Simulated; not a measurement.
**HfH4BrClO3: molecular dynamics (part 1 of 3)**

- system: HfH4BrClO3
- method: RKS PBE0/def2-SVP

It belongs to a series of runs on one base structure; here: dynamics from the highest image of the converged band.

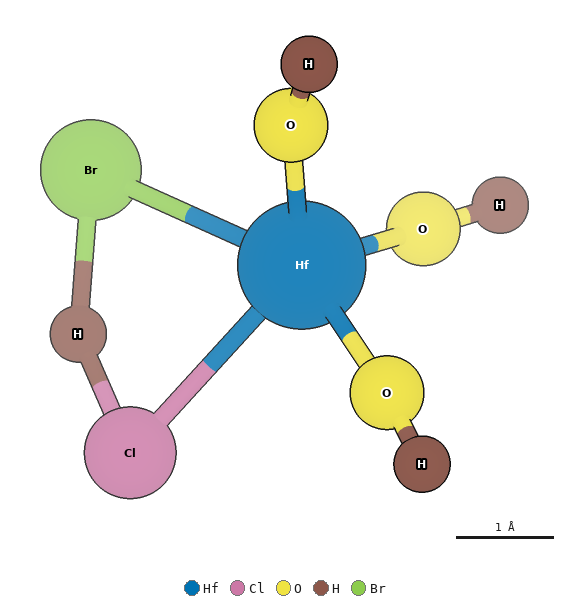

*The starting structure (ball-and-stick view, seen at a tilt). Sticks mark near contacts.*

Bond lengths as drawn: Br–H 1.76 Å, Br–Hf 2.82 Å, Cl–H 1.50 Å, Cl–Hf 2.68 Å, Hf–O 1.91 to 1.92 Å and H–O 0.95 to 0.96 Å.

## Key numbers

- outcome: finished
- mean temperature over the second half: 46 K
- trajectory: 200 steps, 100 fs
- ensemble: nve
- temperature in the input: 100.0 K
- time step: 0.5 fs
- potential energy (last step): −90053.1257 eV
- mean-field energy (last step): −90053.1257 eV
- largest force (length of the vector) (last step): 1.329 eV/Å
- hardware: 4 threads of Intel Xeon (Granite Rapids), 32 GiB of memory available, shared host
- wall time: 8.1 min (CPU time 30 min)
- peak memory: 0.49 GiB

So short a trajectory is not equilibrated.

## Input
```yaml
crystal:
  periodic: [false, false, false]
  atoms:
    - { symbol: Hf, position_ang: [0.132682, 0.172055, 0.139003] }
    - { symbol: Cl, position_ang: [-0.11905, 0.060798, 2.805731] }
    - { symbol: O, position_ang: [1.651615, -0.294688, -0.921741] }
    - { symbol: H, position_ang: [2.224799, -0.676071, -1.583547] }
    - { symbol: O, position_ang: [-1.044873, 1.31698, -0.833946] }
    - { symbol: H, position_ang: [-1.606006, 1.676138, -1.518474] }
    - { symbol: O, position_ang: [-0.822966, -1.486771, 0.194897] }
    - { symbol: H, position_ang: [-1.321952, -2.28709, 0.34154] }
    - { symbol: Br, position_ang: [1.542364, 2.301088, 1.336004] }
    - { symbol: H, position_ang: [0.722587, 1.265661, 2.493631] }
basis:
  gaussian: { orbitals: def2-SVP }
hamiltonian:
  xc: pbe0
md:
  timestep: 0.5
  n_steps: 200
  ensemble: nve
  temperature: 100.0
  initial_velocities: maxwell_boltzmann
  seed: 9864
```

Run as:
```bash
dft run input.yaml --threads 4 --pin off --max-ram 5120MiB --backend cpu --events-out ev --progress --plain --runs-dir out
```

## Log
```
Engine: dft, x86_64-unknown-linux-gnu
Functional definition: PBE0
  parameter a = 0.25
  parameter kappa = 0.804
  parameter beta = 0.06672455060314922
  exchange = (1 - a)*pbe_x(kappa = kappa, mu = beta*pi^2/3) + a*exact_x
  correlation = pbe_c(beta = beta)
1481 factors; integrals over basis functions are off by at most 2.5e-4 eV
mean field evaluation 1: about -90039.4799 eV, gradient 8.8e1 eV
mean field evaluation 2: about -89987.1169 eV, gradient 1.9e2 eV
mean field evaluation 4: about -90053.0402 eV, gradient 6.4e0 eV
mean field evaluation 8: about -90053.1955 eV, gradient 3.7e-1 eV
mean field evaluation 16: about -90053.1957 eV, gradient 2.0e-4 eV
mean field -90053.19572216 eV, -3309.3939025411 hartree, gradient 2.2e-5 eV, S^2 0.000000; 0 other end points of the search recorded, 0 dependent functions left out
the calculation of the forces begins
reference -90053.19578199 eV, -3309.3939047395 hartree; 46, 46 occupied and 98, 98 virtual orbitals, 1481 factors
md step     0: t =     0.00 fs  T =   100.0 K  F+E_penalty+E_count = -90053.19572216 eV  E_kin = 0.103408 eV  conserved = -90053.09231416 eV  (29 SCF iters)
these checks for a lower state are left out or cut short: starts, cluster_reference, orbital_swaps, neighbouring_geometries, increment
1481 factors; integrals over basis functions are off by at most 2.5e-4 eV
mean field -90053.19462613 eV, -3309.3938622628 hartree, gradient 1.2e-5 eV, S^2 0.000000; 0 other end points of the search recorded, 0 dependent functions left out
the calculation of the forces begins
reference -90053.19468594 eV, -3309.3938644605 hartree; 46, 46 occupied and 98, 98 virtual orbitals, 1481 factors
md step     1: t =     0.50 fs  T =    99.0 K  F+E_penalty+E_count = -90053.19462613 eV  E_kin = 0.102338 eV  conserved = -90053.09228785 eV  (33 SCF iters)
[... from here on the SCF iterations and repeated set-up lines of each step are left out, up to the last step ...]
md step     2: t =     1.00 fs  T =    96.3 K  F+E_penalty+E_count = -90053.19181596 eV  E_kin = 0.099593 eV  conserved = -90053.09222261 eV  (31 SCF iters)
md step     3: t =     1.50 fs  T =    93.0 K  F+E_penalty+E_count = -90053.18831163 eV  E_kin = 0.096158 eV  conserved = -90053.09215402 eV  (31 SCF iters)
md step     4: t =     2.00 fs  T =    90.0 K  F+E_penalty+E_count = -90053.18519053 eV  E_kin = 0.093075 eV  conserved = -90053.09211598 eV  (32 SCF iters)
md step     5: t =     2.50 fs  T =    87.9 K  F+E_penalty+E_count = -90053.18305123 eV  E_kin = 0.090924 eV  conserved = -90053.09212716 eV  (31 SCF iters)
md step     6: t =     3.00 fs  T =    86.6 K  F+E_penalty+E_count = -90053.18173455 eV  E_kin = 0.089555 eV  conserved = -90053.09217957 eV  (31 SCF iters)
md step     7: t =     3.50 fs  T =    85.3 K  F+E_penalty+E_count = -90053.18043491 eV  E_kin = 0.088189 eV  conserved = -90053.09224543 eV  (31 SCF iters)
md step     8: t =     4.00 fs  T =    83.0 K  F+E_penalty+E_count = -90053.17814295 eV  E_kin = 0.085857 eV  conserved = -90053.09228642 eV  (31 SCF iters)
md step     9: t =     4.50 fs  T =    79.3 K  F+E_penalty+E_count = -90053.17423553 eV  E_kin = 0.081961 eV  conserved = -90053.09227422 eV  (31 SCF iters)
md step    10: t =     5.00 fs  T =    74.2 K  F+E_penalty+E_count = -90053.16890835 eV  E_kin = 0.076700 eV  conserved = -90053.09220837 eV  (32 SCF iters)
md step    11: t =     5.50 fs  T =    68.7 K  F+E_penalty+E_count = -90053.16317915 eV  E_kin = 0.071059 eV  conserved = -90053.09212053 eV  (31 SCF iters)
md step    12: t =     6.00 fs  T =    64.1 K  F+E_penalty+E_count = -90053.15839506 eV  E_kin = 0.066336 eV  conserved = -90053.09205932 eV  (32 SCF iters)
md step    13: t =     6.50 fs  T =    61.3 K  F+E_penalty+E_count = -90053.15549193 eV  E_kin = 0.063432 eV  conserved = -90053.09205959 eV  (32 SCF iters)
md step    14: t =     7.00 fs  T =    60.3 K  F+E_penalty+E_count = -90053.15446872 eV  E_kin = 0.062350 eV  conserved = -90053.09211828 eV  (32 SCF iters)
md step    15: t =     7.50 fs  T =    60.2 K  F+E_penalty+E_count = -90053.15443185 eV  E_kin = 0.062235 eV  conserved = -90053.09219730 eV  (33 SCF iters)
md step    16: t =     8.00 fs  T =    59.9 K  F+E_penalty+E_count = -90053.15417281 eV  E_kin = 0.061923 eV  conserved = -90053.09224959 eV  (33 SCF iters)
md step    17: t =     8.50 fs  T =    58.6 K  F+E_penalty+E_count = -90053.15288707 eV  E_kin = 0.060639 eV  conserved = -90053.09224837 eV  (32 SCF iters)
md step    18: t =     9.00 fs  T =    56.5 K  F+E_penalty+E_count = -90053.15059121 eV  E_kin = 0.058392 eV  conserved = -90053.09219946 eV  (30 SCF iters)
md step    19: t =     9.50 fs  T =    54.1 K  F+E_penalty+E_count = -90053.14804123 eV  E_kin = 0.055908 eV  conserved = -90053.09213349 eV  (32 SCF iters)
md step    20: t =    10.00 fs  T =    52.4 K  F+E_penalty+E_count = -90053.14626181 eV  E_kin = 0.054174 eV  conserved = -90053.09208732 eV  (32 SCF iters)
md step    21: t =    10.50 fs  T =    52.1 K  F+E_penalty+E_count = -90053.14597119 eV  E_kin = 0.053885 eV  conserved = -90053.09208595 eV  (32 SCF iters)
md step    22: t =    11.00 fs  T =    53.2 K  F+E_penalty+E_count = -90053.14718771 eV  E_kin = 0.055056 eV  conserved = -90053.09213172 eV  (32 SCF iters)
md step    23: t =    11.50 fs  T =    55.1 K  F+E_penalty+E_count = -90053.14919340 eV  E_kin = 0.056990 eV  conserved = -90053.09220310 eV  (32 SCF iters)
md step    24: t =    12.00 fs  T =    56.7 K  F+E_penalty+E_count = -90053.15087321 eV  E_kin = 0.058610 eV  conserved = -90053.09226353 eV  (32 SCF iters)
md step    25: t =    12.50 fs  T =    57.1 K  F+E_penalty+E_count = -90053.15128625 eV  E_kin = 0.059008 eV  conserved = -90053.09227830 eV  (32 SCF iters)
md step    26: t =    13.00 fs  T =    56.1 K  F+E_penalty+E_count = -90053.15019782 eV  E_kin = 0.057962 eV  conserved = -90053.09223542 eV  (32 SCF iters)
md step    27: t =    13.50 fs  T =    54.3 K  F+E_penalty+E_count = -90053.14826405 eV  E_kin = 0.056109 eV  conserved = -90053.09215508 eV  (32 SCF iters)
md step    28: t =    14.00 fs  T =    52.8 K  F+E_penalty+E_count = -90053.14671110 eV  E_kin = 0.054628 eV  conserved = -90053.09208282 eV  (32 SCF iters)
md step    29: t =    14.50 fs  T =    52.8 K  F+E_penalty+E_count = -90053.14663813 eV  E_kin = 0.054576 eV  conserved = -90053.09206184 eV  (32 SCF iters)
md step    30: t =    15.00 fs  T =    54.4 K  F+E_penalty+E_count = -90053.14836247 eV  E_kin = 0.056259 eV  conserved = -90053.09210378 eV  (32 SCF iters)
md step    31: t =    15.50 fs  T =    57.1 K  F+E_penalty+E_count = -90053.15124241 eV  E_kin = 0.059061 eV  conserved = -90053.09218105 eV  (32 SCF iters)
md step    32: t =    16.00 fs  T =    59.8 K  F+E_penalty+E_count = -90053.15409563 eV  E_kin = 0.061850 eV  conserved = -90053.09224607 eV  (32 SCF iters)
md step    33: t =    16.50 fs  T =    61.6 K  F+E_penalty+E_count = -90053.15592173 eV  E_kin = 0.063659 eV  conserved = -90053.09226272 eV  (32 SCF iters)
md step    34: t =    17.00 fs  T =    62.1 K  F+E_penalty+E_count = -90053.15646024 eV  E_kin = 0.064234 eV  conserved = -90053.09222593 eV  (32 SCF iters)
md step    35: t =    17.50 fs  T =    62.0 K  F+E_penalty+E_count = -90053.15627879 eV  E_kin = 0.064119 eV  conserved = -90053.09215962 eV  (32 SCF iters)
md step    36: t =    18.00 fs  T =    62.2 K  F+E_penalty+E_count = -90053.15640449 eV  E_kin = 0.064303 eV  conserved = -90053.09210156 eV  (33 SCF iters)
md step    37: t =    18.50 fs  T =    63.5 K  F+E_penalty+E_count = -90053.15774030 eV  E_kin = 0.065657 eV  conserved = -90053.09208311 eV  (29 SCF iters)
md step    38: t =    19.00 fs  T =    66.2 K  F+E_penalty+E_count = -90053.16057295 eV  E_kin = 0.068457 eV  conserved = -90053.09211564 eV  (33 SCF iters)
md step    39: t =    19.50 fs  T =    69.8 K  F+E_penalty+E_count = -90053.16439411 eV  E_kin = 0.072208 eV  conserved = -90053.09218563 eV  (32 SCF iters)
md step    40: t =    20.00 fs  T =    73.4 K  F+E_penalty+E_count = -90053.16811240 eV  E_kin = 0.075852 eV  conserved = -90053.09226030 eV  (32 SCF iters)
md step    41: t =    20.50 fs  T =    75.7 K  F+E_penalty+E_count = -90053.17056843 eV  E_kin = 0.078267 eV  conserved = -90053.09230182 eV  (32 SCF iters)
md step    42: t =    21.00 fs  T =    76.2 K  F+E_penalty+E_count = -90053.17112147 eV  E_kin = 0.078834 eV  conserved = -90053.09228704 eV  (32 SCF iters)
md step    43: t =    21.50 fs  T =    75.2 K  F+E_penalty+E_count = -90053.16999989 eV  E_kin = 0.077777 eV  conserved = -90053.09222324 eV  (32 SCF iters)
md step    44: t =    22.00 fs  T =    73.5 K  F+E_penalty+E_count = -90053.16818036 eV  E_kin = 0.076032 eV  conserved = -90053.09214819 eV  (31 SCF iters)
md step    45: t =    22.50 fs  T =    72.2 K  F+E_penalty+E_count = -90053.16680790 eV  E_kin = 0.074699 eV  conserved = -90053.09210933 eV  (31 SCF iters)
md step    46: t =    23.00 fs  T =    71.9 K  F+E_penalty+E_count = -90053.16648020 eV  E_kin = 0.074349 eV  conserved = -90053.09213084 eV  (32 SCF iters)
md step    47: t =    23.50 fs  T =    72.2 K  F+E_penalty+E_count = -90053.16686790 eV  E_kin = 0.074669 eV  conserved = -90053.09219935 eV  (32 SCF iters)
md step    48: t =    24.00 fs  T =    72.2 K  F+E_penalty+E_count = -90053.16692242 eV  E_kin = 0.074651 eV  conserved = -90053.09227170 eV  (32 SCF iters)
md step    49: t =    24.50 fs  T =    70.8 K  F+E_penalty+E_count = -90053.16553112 eV  E_kin = 0.073226 eV  conserved = -90053.09230478 eV  (32 SCF iters)
md step    50: t =    25.00 fs  T =    67.6 K  F+E_penalty+E_count = -90053.16217988 eV  E_kin = 0.069899 eV  conserved = -90053.09228080 eV  (33 SCF iters)
md step    51: t =    25.50 fs  T =    62.9 K  F+E_penalty+E_count = -90053.15723273 eV  E_kin = 0.065019 eV  conserved = -90053.09221412 eV  (32 SCF iters)
md step    52: t =    26.00 fs  T =    57.6 K  F+E_penalty+E_count = -90053.15171871 eV  E_kin = 0.059579 eV  conserved = -90053.09213947 eV  (32 SCF iters)
md step    53: t =    26.50 fs  T =    52.9 K  F+E_penalty+E_count = -90053.14679787 eV  E_kin = 0.054705 eV  conserved = -90053.09209251 eV  (32 SCF iters)
md step    54: t =    27.00 fs  T =    49.4 K  F+E_penalty+E_count = -90053.14320286 eV  E_kin = 0.051109 eV  conserved = -90053.09209373 eV  (33 SCF iters)
md step    55: t =    27.50 fs  T =    47.2 K  F+E_penalty+E_count = -90053.14091658 eV  E_kin = 0.048777 eV  conserved = -90053.09213997 eV  (33 SCF iters)
md step    56: t =    28.00 fs  T =    45.5 K  F+E_penalty+E_count = -90053.13922203 eV  E_kin = 0.047016 eV  conserved = -90053.09220571 eV  (31 SCF iters)
md step    57: t =    28.50 fs  T =    43.4 K  F+E_penalty+E_count = -90053.13710335 eV  E_kin = 0.044849 eV  conserved = -90053.09225390 eV  (32 SCF iters)
md step    58: t =    29.00 fs  T =    40.2 K  F+E_penalty+E_count = -90053.13382309 eV  E_kin = 0.041569 eV  conserved = -90053.09225390 eV  (32 SCF iters)
md step    59: t =    29.50 fs  T =    36.0 K  F+E_penalty+E_count = -90053.12939181 eV  E_kin = 0.037192 eV  conserved = -90053.09219996 eV  (32 SCF iters)
md step    60: t =    30.00 fs  T =    31.5 K  F+E_penalty+E_count = -90053.12464819 eV  E_kin = 0.032530 eV  conserved = -90053.09211838 eV  (33 SCF iters)
md step    61: t =    30.50 fs  T =    27.8 K  F+E_penalty+E_count = -90053.12084638 eV  E_kin = 0.028791 eV  conserved = -90053.09205559 eV  (32 SCF iters)
md step    62: t =    31.00 fs  T =    26.0 K  F+E_penalty+E_count = -90053.11894815 eV  E_kin = 0.026899 eV  conserved = -90053.09204885 eV  (32 SCF iters)
md step    63: t =    31.50 fs  T =    26.1 K  F+E_penalty+E_count = -90053.11905760 eV  E_kin = 0.026957 eV  conserved = -90053.09210104 eV  (33 SCF iters)
md step    64: t =    32.00 fs  T =    27.3 K  F+E_penalty+E_count = -90053.12037717 eV  E_kin = 0.028198 eV  conserved = -90053.09217877 eV  (32 SCF iters)
md step    65: t =    32.50 fs  T =    28.5 K  F+E_penalty+E_count = -90053.12171310 eV  E_kin = 0.029478 eV  conserved = -90053.09223554 eV  (32 SCF iters)
md step    66: t =    33.00 fs  T =    29.0 K  F+E_penalty+E_count = -90053.12218531 eV  E_kin = 0.029944 eV  conserved = -90053.09224109 eV  (32 SCF iters)
md step    67: t =    33.50 fs  T =    28.5 K  F+E_penalty+E_count = -90053.12169804 eV  E_kin = 0.029502 eV  conserved = -90053.09219648 eV  (32 SCF iters)
md step    68: t =    34.00 fs  T =    27.9 K  F+E_penalty+E_count = -90053.12093282 eV  E_kin = 0.028804 eV  conserved = -90053.09212926 eV  (32 SCF iters)
md step    69: t =    34.50 fs  T =    27.9 K  F+E_penalty+E_count = -90053.12092819 eV  E_kin = 0.028852 eV  conserved = -90053.09207628 eV  (33 SCF iters)
md step    70: t =    35.00 fs  T =    29.4 K  F+E_penalty+E_count = -90053.12250621 eV  E_kin = 0.030441 eV  conserved = -90053.09206560 eV  (32 SCF iters)
md step    71: t =    35.50 fs  T =    32.6 K  F+E_penalty+E_count = -90053.12583209 eV  E_kin = 0.033728 eV  conserved = -90053.09210432 eV  (32 SCF iters)
md step    72: t =    36.00 fs  T =    36.9 K  F+E_penalty+E_count = -90053.13030141 eV  E_kin = 0.038125 eV  conserved = -90053.09217591 eV  (32 SCF iters)
md step    73: t =    36.50 fs  T =    41.2 K  F+E_penalty+E_count = -90053.13480228 eV  E_kin = 0.042556 eV  conserved = -90053.09224643 eV  (32 SCF iters)
md step    74: t =    37.00 fs  T =    44.5 K  F+E_penalty+E_count = -90053.13824592 eV  E_kin = 0.045966 eV  conserved = -90053.09227994 eV  (32 SCF iters)
md step    75: t =    37.50 fs  T =    46.3 K  F+E_penalty+E_count = -90053.14012192 eV  E_kin = 0.047864 eV  conserved = -90053.09225765 eV  (32 SCF iters)
md step    76: t =    38.00 fs  T =    47.0 K  F+E_penalty+E_count = -90053.14078011 eV  E_kin = 0.048588 eV  conserved = -90053.09219171 eV  (31 SCF iters)
md step    77: t =    38.50 fs  T =    47.5 K  F+E_penalty+E_count = -90053.14123529 eV  E_kin = 0.049113 eV  conserved = -90053.09212204 eV  (33 SCF iters)
md step    78: t =    39.00 fs  T =    48.8 K  F+E_penalty+E_count = -90053.14255323 eV  E_kin = 0.050460 eV  conserved = -90053.09209328 eV  (32 SCF iters)
md step    79: t =    39.50 fs  T =    51.3 K  F+E_penalty+E_count = -90053.14517113 eV  E_kin = 0.053047 eV  conserved = -90053.09212463 eV  (32 SCF iters)
md step    80: t =    40.00 fs  T =    54.5 K  F+E_penalty+E_count = -90053.14860096 eV  E_kin = 0.056403 eV  conserved = -90053.09219828 eV  (32 SCF iters)
md step    81: t =    40.50 fs  T =    57.5 K  F+E_penalty+E_count = -90053.15171258 eV  E_kin = 0.059443 eV  conserved = -90053.09226935 eV  (32 SCF iters)
md step    82: t =    41.00 fs  T =    59.1 K  F+E_penalty+E_count = -90053.15340933 eV  E_kin = 0.061112 eV  conserved = -90053.09229756 eV  (32 SCF iters)
md step    83: t =    41.50 fs  T =    59.0 K  F+E_penalty+E_count = -90053.15324735 eV  E_kin = 0.060978 eV  conserved = -90053.09226978 eV  (33 SCF iters)
md step    84: t =    42.00 fs  T =    57.5 K  F+E_penalty+E_count = -90053.15164691 eV  E_kin = 0.059444 eV  conserved = -90053.09220323 eV  (32 SCF iters)
md step    85: t =    42.50 fs  T =    55.6 K  F+E_penalty+E_count = -90053.14963138 eV  E_kin = 0.057498 eV  conserved = -90053.09213359 eV  (32 SCF iters)
md step    86: t =    43.00 fs  T =    54.3 K  F+E_penalty+E_count = -90053.14828169 eV  E_kin = 0.056187 eV  conserved = -90053.09209472 eV  (32 SCF iters)
md step    87: t =    43.50 fs  T =    54.3 K  F+E_penalty+E_count = -90053.14820333 eV  E_kin = 0.056099 eV  conserved = -90053.09210438 eV  (32 SCF iters)
md step    88: t =    44.00 fs  T =    55.2 K  F+E_penalty+E_count = -90053.14924638 eV  E_kin = 0.057090 eV  conserved = -90053.09215660 eV  (32 SCF iters)
md step    89: t =    44.50 fs  T =    56.4 K  F+E_penalty+E_count = -90053.15059817 eV  E_kin = 0.058374 eV  conserved = -90053.09222453 eV  (32 SCF iters)
md step    90: t =    45.00 fs  T =    57.0 K  F+E_penalty+E_count = -90053.15120870 eV  E_kin = 0.058937 eV  conserved = -90053.09227121 eV  (32 SCF iters)
md step    91: t =    45.50 fs  T =    56.2 K  F+E_penalty+E_count = -90053.15036432 eV  E_kin = 0.058096 eV  conserved = -90053.09226848 eV  (32 SCF iters)
md step    92: t =    46.00 fs  T =    54.1 K  F+E_penalty+E_count = -90053.14811864 eV  E_kin = 0.055905 eV  conserved = -90053.09221411 eV  (32 SCF iters)
md step    93: t =    46.50 fs  T =    51.4 K  F+E_penalty+E_count = -90053.14531505 eV  E_kin = 0.053177 eV  conserved = -90053.09213783 eV  (32 SCF iters)
md step    94: t =    47.00 fs  T =    49.4 K  F+E_penalty+E_count = -90053.14312554 eV  E_kin = 0.051039 eV  conserved = -90053.09208616 eV  (32 SCF iters)
md step    95: t =    47.50 fs  T =    48.6 K  F+E_penalty+E_count = -90053.14234196 eV  E_kin = 0.050249 eV  conserved = -90053.09209285 eV  (32 SCF iters)
md step    96: t =    48.00 fs  T =    49.0 K  F+E_penalty+E_count = -90053.14286535 eV  E_kin = 0.050709 eV  conserved = -90053.09215595 eV  (30 SCF iters)
md step    97: t =    48.50 fs  T =    49.8 K  F+E_penalty+E_count = -90053.14373930 eV  E_kin = 0.051501 eV  conserved = -90053.09223806 eV  (32 SCF iters)
md step    98: t =    49.00 fs  T =    49.7 K  F+E_penalty+E_count = -90053.14370932 eV  E_kin = 0.051416 eV  conserved = -90053.09229310 eV  (32 SCF iters)
md step    99: t =    49.50 fs  T =    48.0 K  F+E_penalty+E_count = -90053.14193036 eV  E_kin = 0.049637 eV  conserved = -90053.09229359 eV  (32 SCF iters)
md step   100: t =    50.00 fs  T =    44.6 K  F+E_penalty+E_count = -90053.13839696 eV  E_kin = 0.046154 eV  conserved = -90053.09224336 eV  (32 SCF iters)
md step   101: t =    50.50 fs  T =    40.3 K  F+E_penalty+E_count = -90053.13389294 eV  E_kin = 0.041722 eV  conserved = -90053.09217103 eV  (32 SCF iters)
md step   102: t =    51.00 fs  T =    36.2 K  F+E_penalty+E_count = -90053.12955253 eV  E_kin = 0.037440 eV  conserved = -90053.09211259 eV  (32 SCF iters)
```
